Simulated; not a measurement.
# Mg-Sc-Sc-Mg stack of (100) layers: electron–phonon coupling and resistivity, part 3 of 3

How good a conductor is Mg-Sc-Sc-Mg stack of (100) layers when only phonons scatter, and how much computing does the answer need?

DFT PBEsol, scalar-relativistic, plane waves, PAW; PAW set soft_1.

So far, coupling constant λ: step 5 (coupling and resistivity: q 2×2×1, k 6×6×1, scattering 8×8×1) 0.450. Also log mean phonon energy ħω_log (meV): step 5 18.2.

### 6. Resistivity: q 2×2×1, k 8×8×1, scattering 12×12×1

The next rung changes the k mesh of the density and its response; the scattering mesh, which samples the Fermi surface.

Contents of input.yaml:

```yaml
crystal:
  lattice:
    - [3.1867580961, 0.0, 0.0]
    - [0.0, 3.1867580961, 0.0]
    - [0.0, 0.0, 37.7304621109]
  atoms:
    - { symbol: Mg, position: [0.0, 0.0, 0.1500216829] }
    - { symbol: Sc, position: [0.5, 0.5, 0.2086648112] }
    - { symbol: Sc, position: [0.0, 0.0, 0.2674817557] }
    - { symbol: Mg, position: [0.5, 0.5, 0.326124884] }
  periodic: [true, true, false]
kpoints:
  mp_grid: { grid: [8, 8, 1] }
hamiltonian:
  xc: pbesol
  pseudopotentials: { kind: paw, paw: { folder: soft_1 }, xc_functional: pbe }
scf:
  occupations: { method: methfessel_paxton, width: 0.2 }
output:
  eigenvalues: true
phonons:
  method: dfpt
  qmesh: [2, 2, 1]
  temperatures: { t_max: 1000, t_step: 50 }
  qpath:
    path: [[0.0, 0.0, 0.0], [0.0, 0.5, 0.0], [0.5, 0.5, 0.0], [0.0, 0.0, 0.0]]
    npoints: 10
  electrical_resistivity:
    mesh: [12, 12, 1]
    temperatures: [20.0, 50.0, 77.0, 100.0, 150.0, 200.0, 300.0, 400.0, 600.0, 800.0]
  superconductivity: { mesh: [12, 12, 1] }
```

The run is started by

```console
$ dft run input.yaml --threads 4 --pin off --max-ram 12288MiB --backend cpu --events-out ev --progress --plain --runs-dir out
```

Numbers of over 12 decimals in the logs are rounded to 6 here.

The log of the run:

```text
[...]
Crystal: 4 atoms, lattice volume = 383.169 Å³
Basis set: ecut = 420 eV, 7527 PW (Γ), exchange–correlation on 48×48×512 points (8 copies of the dense FFT grid, shifted against one another)
Bands: 26, of which v1, the nominal top of the filled ones, is band 21 counted from 1 (20 counted from 0)
Symmetry: 16 space group operations
k-points: 15 of 64 (irreducible under 8 space group operations)
[...]
gaps at the Fermi level over the full bandwidth under μ* = 0.1, 0.323 K: 0.100 to 0.260 meV
[...]
not converged in the mesh (the transition temperature): between neighbouring meshes, the two finest first, λ moves by 1.81 % and 43.68 % and the anisotropic transition temperature over the full bandwidth at μ* = 0.13 by 11.78 % and (not known); converged means that the two finest part by at most 2.00 % and 5.00 %
  vibrations of 4 cells: unjudged by the run; compare a larger repeat
[...]
[key lines of the parts left out:]
SCF converged after 15 iterations
Free energy (F): -8046.048814 eV
Fermi energy:    -3.199991 eV
```

The job ended after 3.8 min (4 threads of Arm Neoverse V2, shared host; peak memory 3.1 GiB; 14 min of CPU time).

Numbers from this step:

```yaml
zero_point_energy: 0.1242 eV/cell
highest_frequency_on_the_path_or_at_a_solved_wavevector: 234.4 cm⁻¹
sheet_resistance_300k: 316.8 Ω/square, mean in the plane
resistivity_at_300_k: 119.5 μΩ cm, mean of the axes, of the whole cell with its vacuum
coupling_constant_lambda: 0.4252
density_of_states_at_the_fermi_level: 2.306 states/eV a spin and cell
log_mean_phonon_energy_omega_log: 18.67 meV
transport_coupling_constant_lambda_tr: 0.4274, 0.4274, 0 (xx, yy, zz)
drude_plasma_energy: 1.971, 1.971, 0 eV (xx, yy, zz), of the whole cell with its vacuum
second_moment_phonon_energy_omega: 20.88 meV
```

Of the whole cell with its vacuum, so only the sheet resistance is a property of the layer; the means are those of the plane. Resistivity, by row:

| T (K) | ρ_xx (μΩ cm) | ρ_yy | ρ_zz | ρ by Ziman's lowest order, mean | ρ by relaxation times, mean | within 2 % of the coarser mesh |
| --- | --- | --- | --- | --- | --- | --- |
| 20 | 0.1106 | 0.1106 | - | 0.2925 | 0.1724 | no |
| 50 | 4.141 | 4.141 | - | 5.962 | 4.139 | no |
| 77 | 14.57 | 14.57 | - | 17.48 | 13.8 | no |
| 100 | 25.97 | 25.97 | - | 29 | 24.3 | no |
| 150 | 51.33 | 51.33 | - | 54.37 | 47.82 | no |
| 200 | 75.19 | 75.19 | - | 78.82 | 70.07 | no |
| 300 | 119.5 | 119.5 | - | 125.4 | 111.4 | no |
| 400 | 161.3 | 161.3 | - | 170.3 | 150.3 | no |
| 600 | 241.5 | 241.5 | - | 257.7 | 224.6 | no |
| 800 | 318.6 | 318.6 | - | 344 | 295.8 | no |

By its own test the run is not converged in the mesh. λ = 0.425 and 317 Ω per square at 300 K, against 0.450 and 237 in the run with q 2×2×1, k 6×6×1, scattering 8×8×1 (-5.6 % and +33.6 %).

### 7. Coupling and resistivity: scattering mesh 16×16×1

The next rung changes the scattering mesh, which samples the Fermi surface.

input.yaml, as its differences from that of step 6:

```diff
@@ -28,4 +28,4 @@
   electrical_resistivity:
-    mesh: [12, 12, 1]
+    mesh: [16, 16, 1]
     temperatures: [20.0, 50.0, 77.0, 100.0, 150.0, 200.0, 300.0, 400.0, 600.0, 800.0]
-  superconductivity: { mesh: [12, 12, 1] }
+  superconductivity: { mesh: [16, 16, 1] }
```

The log of the run:

```text
[...]
Crystal: 4 atoms, lattice volume = 383.169 Å³
Basis set: ecut = 420 eV, 7527 PW (Γ), exchange–correlation on 48×48×512 points (8 copies of the dense FFT grid, shifted against one another)
Bands: 26, of which v1, the nominal top of the filled ones, is band 21 counted from 1 (20 counted from 0)
Symmetry: 16 space group operations
k-points: 15 of 64 (irreducible under 8 space group operations)
[...]
none_found: no transition down to 0.1 K
[...]
not converged in the mesh (λ, the transition temperature): between neighbouring meshes, the two finest first, λ moves by 16.57 % and 51.81 % and the anisotropic transition temperature over the full bandwidth at μ* = 0.13 by 205.51 % and (not known); converged means that the two finest part by at most 2.00 % and 5.00 %
  vibrations of 4 cells: unjudged by the run; compare a larger repeat
[...]
[key lines of the parts left out:]
SCF converged after 15 iterations
Free energy (F): -8046.048814 eV
Fermi energy:    -3.199991 eV
```

The job ended after 3.8 min (4 threads; peak memory 3 GiB; 14 min of CPU time).

This step gave:

- sheet resistance 300K: 263.1 Ω/square, mean in the plane
- resistivity at 300 K: 99.27 μΩ cm, mean of the axes, of the whole cell with its vacuum
- coupling constant λ: 0.3862
- density of states at the Fermi level: 2.127 states/eV a spin and cell
- log mean phonon energy ħω_log: 18.42 meV
- transport coupling constant λ_tr: 0.3848, 0.3848, 0 (xx, yy, zz)
- Drude plasma energy: 2.113, 2.113, 0 eV (xx, yy, zz), of the whole cell with its vacuum
- second-moment phonon energy ħω₂: 20.76 meV

By its own test the run is not converged in the mesh. λ = 0.386 and 263 Ω per square at 300 K, against 0.425 and 317 in the run with q 2×2×1, k 8×8×1, scattering 12×12×1 (-9.2 % and -17.0 %). The run's own test puts 12 % between its two finest meshes on the component of the resistivity at 300 K that moves most. By the run's own test λ moves by 17 % between its two finest scattering meshes.

### 8. Coupling and resistivity: q 3×3×1, k 9×9×1, scattering 12×12×1

The next rung changes the q mesh, which sets the reach of the force constants and couplings; the k mesh of the density and its response; the scattering mesh, which samples the Fermi surface; the phonon self-energy between the q points, now taken in.

input.yaml, as its differences from that of step 7:

```diff
@@ -12,3 +12,3 @@
 kpoints:
-  mp_grid: { grid: [8, 8, 1] }
+  mp_grid: { grid: [9, 9, 1] }
 hamiltonian:
@@ -22,3 +22,3 @@
   method: dfpt
-  qmesh: [2, 2, 1]
+  qmesh: [3, 3, 1]
   temperatures: { t_max: 1000, t_step: 50 }
@@ -28,4 +28,4 @@
   electrical_resistivity:
-    mesh: [16, 16, 1]
+    mesh: [12, 12, 1]
     temperatures: [20.0, 50.0, 77.0, 100.0, 150.0, 200.0, 300.0, 400.0, 600.0, 800.0]
-  superconductivity: { mesh: [16, 16, 1] }
+  superconductivity: { mesh: [12, 12, 1] }
```

The log of the run:

```text
[...]
Crystal: 4 atoms, lattice volume = 383.169 Å³
Basis set: ecut = 420 eV, 7527 PW (Γ), exchange–correlation on 48×48×512 points (8 copies of the dense FFT grid, shifted against one another)
Bands: 26, of which v1, the nominal top of the filled ones, is band 21 counted from 1 (20 counted from 0)
Symmetry: 16 space group operations
k-points: 15 of 81 (irreducible under 8 space group operations)
[...]
0.14      0.481         0.488         0.409         0.413         0.476         0.479          0.477
      0.16      0.251         0.254         0.209         0.213         0.257         0.262          0.258
      0.20      0.039         0.040    none_found    none_found    none_found    none_found     none_found
  none_found: no transition down to 0.1 K
[...]
vibrations of 9 cells: unjudged by the run; compare a larger repeat
[...]
[key lines of the parts left out:]
SCF converged after 14 iterations
Free energy (F): -8046.057483 eV
Fermi energy:    -3.159237 eV
```

Wall time 9.4 min (4 threads); peak memory 7.4 GiB.

Numbers from this step:

- zero point energy: 0.1221 eV/cell
- highest frequency on the path or at a solved wavevector: 227.8 cm⁻¹
- sheet resistance 300K: 325.6 Ω/square, mean in the plane
- resistivity at 300 K: 122.9 μΩ cm, mean of the axes, of the whole cell with its vacuum
- coupling constant λ: 0.4313
- density of states at the Fermi level: 2.328 states/eV a spin and cell
- log mean phonon energy ħω_log: 17.49 meV
- transport coupling constant λ_tr: 0.4483, 0.4483, 0 (xx, yy, zz)
- Drude plasma energy: 2.009, 2.009, 0 eV (xx, yy, zz), of the whole cell with its vacuum
- second-moment phonon energy ħω₂: 19.80 meV

Solved on the 3×3×1 mesh alone; all other wavevectors are interpolated. The phonon branches at the labelled points (cm⁻¹):

```csv
point,branch 1,branch 2,branch 3,branch 4,branch 9,branch 10,branch 11,branch 12
Γ,0,0,0,98,193,199,199,228
X,107,107,124,124,212,212,223,223
M,173,173,182,182,222,222,226,226
Γ,0,0,0,98,193,199,199,228
```

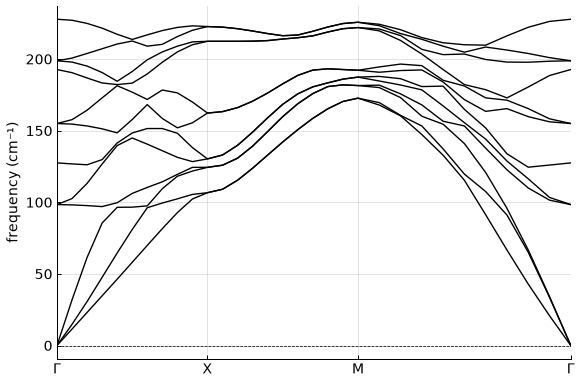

Phonon branches along the path.

By its own test the run is not converged in the mesh. λ = 0.431 and 326 Ω per square at 300 K, against 0.425 and 317 in the run with q 2×2×1, k 8×8×1, scattering 12×12×1 (+1.4 % and +2.8 %). The run's own test puts 10 % between its two finest meshes on the component of the resistivity at 300 K that moves most, more than that change; on the next coarser mesh the mean ρ changes by +5.4 % between the two runs, against +2.8 % on the finest.

### 9. The ladder

Times are for 4 threads of Arm Neoverse V2, shared host. The runs compared:

```csv
no.,run,"sheet resistance 300K (Ω/square, mean in the plane)",coupling constant λ,log mean phonon energy ħω_log (meV),time,memory (GiB)
1,"q 2×2×1, k 6×6×1, scattering 8×8×1",237.1,0.4504,18.25,2.7 min,2.6
2,"q 2×2×1, k 8×8×1, scattering 12×12×1",316.8,0.4252,18.67,3.8 min,3.1
3,"q 2×2×1, k 8×8×1, scattering 16×16×1",263.1,0.3862,18.42,3.8 min,3.0
4,"q 3×3×1, k 9×9×1, scattering 12×12×1",325.6,0.4313,17.49,9.4 min,7.4
```

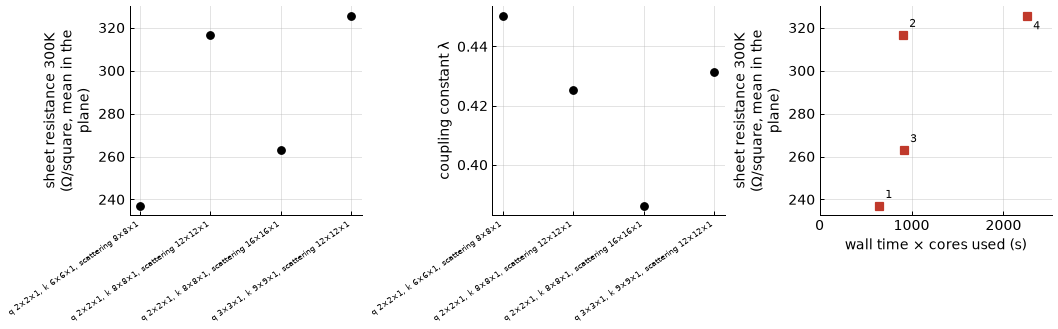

The series as plots; the last panel sets the first result against cost, with the runs numbered as in the table.

The runs together, line α²F. The Eliashberg function α²F, α²F by phonon energy; read off at these points:

```
phonon energy (meV)  q 2×2×1, k 6×6×1, scattering 8×8×1  q 2×2×1, k 8×8×1, scattering 12×12×1  q 2×2×1, k 8×8×1, scattering 16×16×1  q 3×3×1, k 9×9×1, scattering 12×12×1
                2.0                             0.00126                               0.00146                               0.00210                               0.00199
                4.0                             0.00781                               0.00525                               0.00495                               0.00581
                6.0                              0.0147                                0.0124                                0.0104                                0.0124
                8.0                              0.0220                                0.0184                                0.0162                                0.0237
               10.0                              0.0376                                0.0230                                0.0230                                0.0308
               12.0                              0.0394                                0.0339                                0.0364                                0.0572
               14.0                               0.101                                0.0880                                0.0699                                 0.112
               16.0                               0.214                                 0.272                                 0.246                                 0.226
               18.0                               0.233                                 0.198                                 0.186                                 0.288
               18.9                               0.355                                 0.235                                 0.215                                 0.216
               20.0                               0.214                                 0.327                                 0.307                                 0.279
               22.0                               0.371                                 0.373                                 0.347                                 0.350
               22.9                               0.392                                 0.311                                 0.286                                 0.250
               24.0                               0.308                                 0.283                                 0.240                                 0.184
               26.0                               0.147                                 0.280                                 0.224                                 0.315
               26.6                               0.438                                 0.625                                 0.537                                 0.388
               26.8                               0.446                                 0.499                                 0.563                                 0.404
               27.7                               0.535                                 0.413                                 0.332                                 0.342
               28.0                               0.529                                 0.503                                 0.398                                 0.304
```

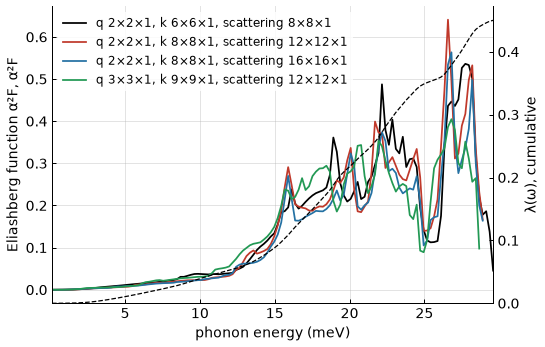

Eliashberg function α²F, α²F, plotted against phonon energy. The dashed line is the running λ.

### 10. Results

| Property | Result |
| --- | --- |
| run | PBEsol, q 3×3×1, k 9×9×1, scattering 12×12×1 |
| coupling constant λ | 0.431 |
| log mean phonon energy ħω_log | 17.5 meV |
| states at the Fermi level | 2.33 states/eV/spin/cell |
| sheet resistance at 300 K | 326 Ω per square |
| change between its two finest scattering meshes | λ 2 %, resistivity at 300 K 10 % |
| time of that run | 9.4 min |

**Reading.** On the last rung that gave a resistivity at the base settings (q 3×3×1, k 9×9×1, scattering 12×12×1), Mg-Sc-Sc-Mg stack of (100) layers has λ = 0.43 and a phonon-limited sheet resistance of 326 Ω per square at 300 K. Across the runs of step 9 the sheet resistance 300K runs from 237 Ω/square, mean in the plane (q 2×2×1, k 6×6×1, scattering 8×8×1) to 326 Ω/square, mean in the plane (q 3×3×1, k 9×9×1, scattering 12×12×1), while the wall time spans a factor of 3.5. The coupling is moderate (λ = 0.43), so phonons raise the electrons' mass at the Fermi surface by about 43 %. Values of ρ(T) under 50 K rest on the softest modes, mostly interpolated ones, and are the least sure of the table. The high-temperature form ρ = 2π k_B T λ_tr/(ħ ε₀ ω_p²) gives 134 μΩ cm along x at 300 K, against 123 from the Boltzmann equation. Ziman's lowest order at 300 K, 128, lies between: the step down to it comes mostly from the finite phonon energies, and the full solution lies lower still, since it lets the current shift to the states that scatter least. By their share in the modes' patterns, Sc atoms take 58 % of λ. The three lowest branches give 38 % of λ. By the run's own test, which takes the component that moves most, the resistivity at 300 K moves by 10 % between its two finest scattering meshes, so it is not converged. In the run quoted no mode is imaginary at the wavevectors of the 3×3×1 mesh; wavevectors off that mesh are interpolated. Only scattering by harmonic phonons counts; impurities, grain boundaries and thermal expansion are left out. The resistivity belongs to the whole cell, vacuum included; the sheet resistance is the quantity that does not depend on the vacuum. The PAW files were made for PBE; under other functionals the run regenerates their frozen core. The c of the given cell is the typed one; the program laid its own vacuum and ran the layer in a cell 37.7 Å high. The structure was built by hand as an ordered model, and its stability against other phases was not tested.

[Logs are printed without paths, hosts, clocks, repeated set-up lines and the standing remarks that a program may print on its own settings, such as how far it seeks lower states.]

[Hosts, paths, dates, database ids (printed as entryN), source tags and the programs' standing remarks are cut or masked in the printed files.]
